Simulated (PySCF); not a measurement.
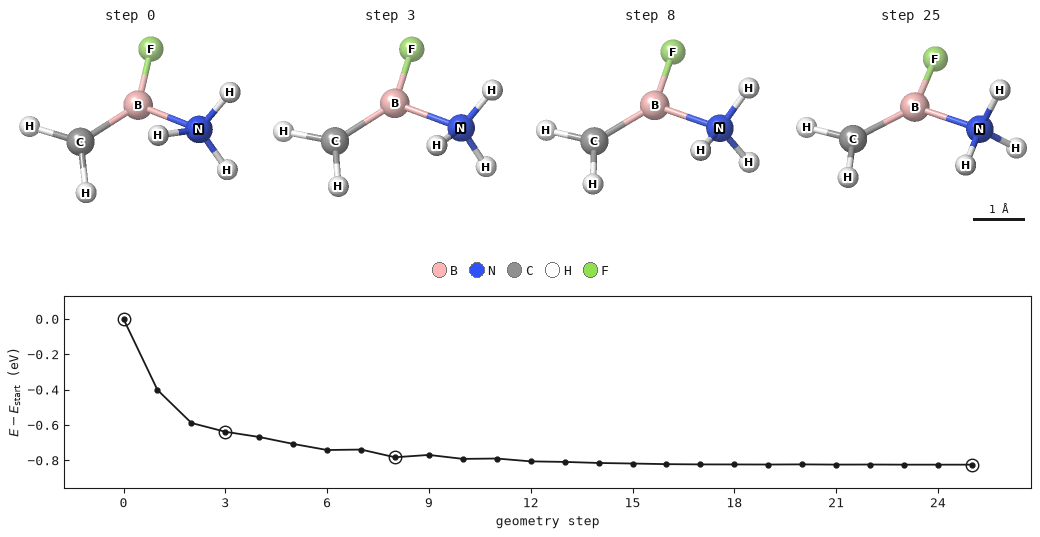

Frames of a relaxation of CH₅BFN (started from a transition state, displaced along its imaginary mode), marked on the history of the run. The picture is a ball-and-stick view, seen at a tilt.

Computed with PySCF 2.14.0, RKS PBE0-D4/def2-TZVP, density fitting. 

> Describe the path.

After 25 geometry steps the energy has fallen by 0.824 eV. The largest move after the best rigid fit is that of an H atom, 0.82 Å. By element the largest moves are H 0.82 Å, F 0.23 Å, C 0.16 Å, B 0.14 Å, N 0.02 Å. Among the contacts that change: H–N 0.971 → 1.015 Å, B–F 1.338 → 1.361 Å, C–H 1.109 → 1.087 Å, B–N 1.621 → 1.605 Å. Bond angles that change, for instance: B–N–H 74.2° → 108.0°, H–N–H 120.9° → 108.9°, N–B–C 105.9° → 117.9°. Among other motions, groups turn about B–N by about 30°. From step 0 to 3: an H atom moves most (0.52 Å), energy −0.638 eV. From step 3 to 8: an H atom moves most (0.12 Å), energy −0.144 eV. From step 8 to 25: H atoms move most (0.33 Å), energy −0.042 eV.

```csv
step,"E − E(0), eV"
0,0.0000
1,-0.4012
2,-0.5880
3,-0.6377
4,-0.6674
5,-0.7065
6,-0.7410
7,-0.7385
8,-0.7820
9,-0.7688
10,-0.7912
11,-0.7892
12,-0.8052
13,-0.8083
14,-0.8143
15,-0.8175
16,-0.8209
17,-0.8224
18,-0.8226
19,-0.8231
20,-0.8223
21,-0.8235
22,-0.8231
23,-0.8239
24,-0.8239
25,-0.8239
```

The PBE0-D4/def2-TZVP run behind this (9 atoms in its input) needed 3.5 min on 4 threads of virtual AMD Turin. The host was shared with other jobs, which can slow a run.
